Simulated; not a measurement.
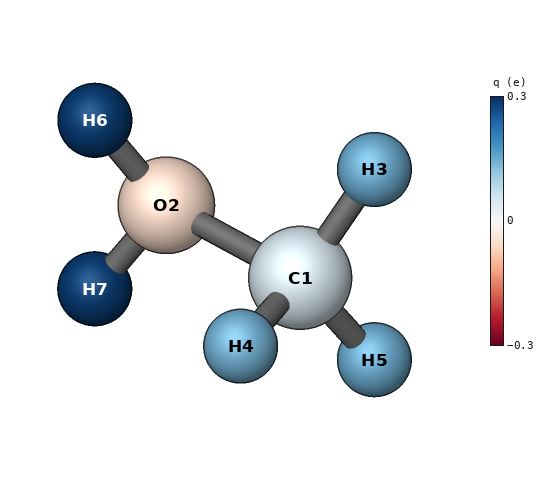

Atoms are coloured by their Mulliken charges. Charge +1, singlet. Computed geometry: PBE-D4/def2-SVP optimisation. No frequency run is at hand to confirm it as a minimum. Properties computed with RKS PBE-D4/def2-SVP.

Q: Which atom carries the highest charge (most positive or least negative)?

A: H6, H7 (0.28 e).

Q: And the lowest?

A: O2 (−0.05 e).

List the Mulliken charges.

```
atom  value (e)
  C1       0.05
  O2      −0.05
  H3       0.15
  H4       0.14
  H5       0.15
  H6       0.28
  H7       0.28
```

Mulliken values depend strongly on the basis set and can even reverse the polarity of a bond.

Time and hardware: the run behind this (7 atoms in its input) took 21 s on 2 threads of Arm Neoverse V1. The host was shared with other jobs. The program was a development build.
